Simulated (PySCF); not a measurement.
**NMR shielding calculation, with input and output: C$_{5}$H$_{2}$F$_{4}$O$_{2}$**

- system: C$_{5}$H$_{2}$F$_{4}$O$_{2}$, SMILES FC1=COC=C(C(F)(F)F)O1
- method: GIAO HF/pcseg-1 NMR shielding, non-relativistic, gas phase (PySCF 2.14.0)

Some settings of this run were made unusual or wrong on purpose. The geometry comes from this level: GFN2-xTB. Figures and captions count atoms from 1; the log counts them from 0 in places.

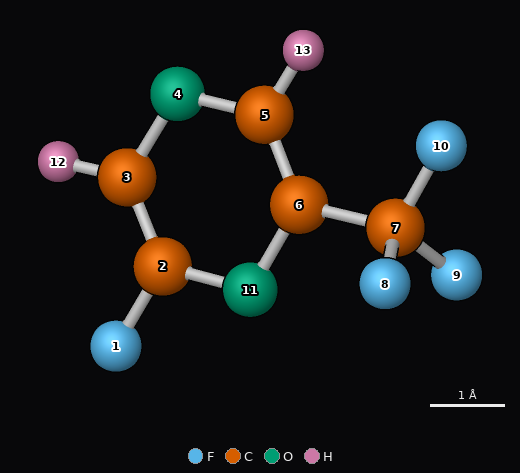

The structure as given in the input (ball-and-stick view, seen at a tilt; atoms are numbered from 1 in the order of the input). Bond lengths as drawn: C–C 1.32 to 1.50 Å, C–F 1.32 to 1.34 Å, C–H 1.07 to 1.08 Å and C–O 1.36 to 1.40 Å.

Input file
```
{"job": {"kind": "nmr", "xc": "HF", "basis": "pcseg-1", "pop": true, "scf": {"diis": false, "max_cycle": 50}}, "charge": 0, "multiplicity": 1}
F      2.473363    -1.242476    -1.283226
C      1.634921    -0.457512    -0.624572
C      2.023912     0.648671    -0.014268
O      1.128338     1.467211     0.678185
C     -0.146970     1.002366     0.652684
C     -0.521792    -0.111912     0.034160
C     -1.933450    -0.625295     0.007640
F     -2.416055    -0.718703    -1.235221
F     -2.042405    -1.838001     0.558864
F     -2.756895     0.186229     0.685634
O      0.353316    -0.948322    -0.669869
H      3.036286     1.005635     0.002478
H     -0.836959     1.632597     1.189784
```

The first line tells a small driver script what to run in PySCF; the rest is the geometry in Å.

Run on 1 CPU thread, shared host.

Launch command:
```bash
OMP_NUM_THREADS=1 python <driver script> task.json out
```

The program's output
```
final grid: 135616 points
cycle   1  E = -737.3616618058  dE =  3.105e+00  |g| = 1.198e+00  |ddm| = 4.021e+00
cycle   2  E = -737.5902794519  dE = -2.286e-01  |g| = 7.009e-01  |ddm| = 1.272e+00
cycle   3  E = -737.6437414388  dE = -5.346e-02  |g| = 4.642e-01  |ddm| = 7.885e-01
cycle   4  E = -737.6629598420  dE = -1.922e-02  |g| = 3.261e-01  |ddm| = 4.924e-01
cycle   5  E = -737.6721458231  dE = -9.186e-03  |g| = 2.303e-01  |ddm| = 3.611e-01
cycle   6  E = -737.6765173296  dE = -4.372e-03  |g| = 1.660e-01  |ddm| = 2.580e-01
cycle   7  E = -737.6787922479  dE = -2.275e-03  |g| = 1.204e-01  |ddm| = 1.935e-01
cycle   8  E = -737.6799603148  dE = -1.168e-03  |g| = 8.870e-02  |ddm| = 1.437e-01
cycle   9  E = -737.6805946364  dE = -6.343e-04  |g| = 6.584e-02  |ddm| = 1.094e-01
cycle  10  E = -737.6809381600  dE = -3.435e-04  |g| = 4.942e-02  |ddm| = 8.306e-02
cycle  11  E = -737.6811315584  dE = -1.934e-04  |g| = 3.735e-02  |ddm| = 6.397e-02
cycle  12  E = -737.6812406797  dE = -1.091e-04  |g| = 2.844e-02  |ddm| = 4.921e-02
cycle  13  E = -737.6813038850  dE = -6.321e-05  |g| = 2.178e-02  |ddm| = 3.819e-02
cycle  14  E = -737.6813406272  dE = -3.674e-05  |g| = 1.675e-02  |ddm| = 2.963e-02
cycle  15  E = -737.6813623541  dE = -2.173e-05  |g| = 1.294e-02  |ddm| = 2.310e-02
cycle  16  E = -737.6813752461  dE = -1.289e-05  |g| = 1.003e-02  |ddm| = 1.801e-02
cycle  17  E = -737.6813829789  dE = -7.733e-06  |g| = 7.788e-03  |ddm| = 1.409e-02
cycle  18  E = -737.6813876301  dE = -4.651e-06  |g| = 6.062e-03  |ddm| = 1.102e-02
cycle  19  E = -737.6813904465  dE = -2.816e-06  |g| = 4.727e-03  |ddm| = 8.631e-03
cycle  20  E = -737.6813921555  dE = -1.709e-06  |g| = 3.691e-03  |ddm| = 6.762e-03
cycle  21  E = -737.6813931968  dE = -1.041e-06  |g| = 2.884e-03  |ddm| = 5.303e-03
cycle  22  E = -737.6813938322  dE = -6.354e-07  |g| = 2.256e-03  |ddm| = 4.159e-03
cycle  23  E = -737.6813942209  dE = -3.887e-07  |g| = 1.766e-03  |ddm| = 3.264e-03
cycle  24  E = -737.6813944589  dE = -2.380e-07  |g| = 1.383e-03  |ddm| = 2.561e-03
cycle  25  E = -737.6813946049  dE = -1.460e-07  |g| = 1.084e-03  |ddm| = 2.010e-03
cycle  26  E = -737.6813946946  dE = -8.962e-08  |g| = 8.497e-04  |ddm| = 1.578e-03
cycle  27  E = -737.6813947496  dE = -5.506e-08  |g| = 6.663e-04  |ddm| = 1.239e-03
cycle  28  E = -737.6813947835  dE = -3.384e-08  |g| = 5.225e-04  |ddm| = 9.727e-04
cycle  29  E = -737.6813948043  dE = -2.082e-08  |g| = 4.099e-04  |ddm| = 7.638e-04
cycle  30  E = -737.6813948171  dE = -1.280e-08  |g| = 3.216e-04  |ddm| = 5.997e-04
cycle  31  E = -737.6813948250  dE = -7.888e-09  |g| = 2.523e-04  |ddm| = 4.709e-04
cycle  32  E = -737.6813948298  dE = -4.849e-09  |g| = 1.980e-04  |ddm| = 3.697e-04
cycle  33  E = -737.6813948328  dE = -2.991e-09  |g| = 1.554e-04  |ddm| = 2.903e-04
cycle  34  E = -737.6813948346  dE = -1.836e-09  |g| = 1.219e-04  |ddm| = 2.280e-04
cycle  35  E = -737.6813948358  dE = -1.138e-09  |g| = 9.572e-05  |ddm| = 1.790e-04
cycle  36  E = -737.6813948365  dE = -7.010e-10  |g| = 7.513e-05  |ddm| = 1.406e-04
cycle  37  E = -737.6813948369  dE = -4.266e-10  |g| = 5.897e-05  |ddm| = 1.104e-04
cycle  38  E = -737.6813948372  dE = -2.633e-10  |g| = 4.629e-05  |ddm| = 8.666e-05
cycle  39  E = -737.6813948373  dE = -1.667e-10  |g| = 3.634e-05  |ddm| = 6.804e-05
cycle  40  E = -737.6813948374  dE = -1.023e-10  |g| = 2.852e-05  |ddm| = 5.342e-05
converged SCF energy = -737.6813948374

GIAO shielding tensors (ppm)
atom      isotropic    diamagn.    paramagn.     s11        s22        s33       span
  0 F      353.930     472.622    -118.692    334.930    344.150    382.710     47.779
  1 C       39.428     243.422    -203.995    -45.440     74.182     89.540    134.980
  2 C       89.962     247.876    -157.913     32.918    103.310    133.659    100.741
  3 O      292.481     398.626    -106.145    203.261    307.856    366.326    163.065
  4 C       62.252     248.060    -185.808    -31.064     79.849    137.971    169.034
  5 C       65.071     253.351    -188.280    -15.893     93.598    117.509    133.402
  6 C       83.602     231.560    -147.958     79.944     82.722     88.139      8.196
  7 F      297.957     471.941    -173.984    213.851    295.414    384.604    170.753
  8 F      297.927     471.964    -174.038    213.804    295.334    384.641    170.836
  9 F      312.183     472.631    -160.448    230.336    314.165    392.049    161.712
 10 O      257.292     403.642    -146.350    216.608    248.831    306.438     89.830
 11 H       25.819      27.548      -1.729     23.054     26.804     27.600      4.546
 12 H       25.427      29.344      -3.917     22.052     25.642     28.587      6.535
```

What the run reported

```csv
quantity,value
outcome,converged
total energy,−737.681395 hartree
HOMO,−9.65 eV
LUMO,2.88 eV
dipole moment,2.86 D
"isotropic shielding, F",297.9 to 353.9 ppm
"isotropic shielding, C",39.4 to 90.0 ppm
"isotropic shielding, O",257.3 to 292.5 ppm
"isotropic shielding, H",25.4 to 25.8 ppm
wall time,17 s
peak memory,0.74 GiB
```

Diagnosis

Some settings of this run were drawn to be unusual or wrong. It converged; results that depend on the unusual settings are not reference values.

Hardware used: one thread of Arm Neoverse V2. The machine was shared with other jobs.
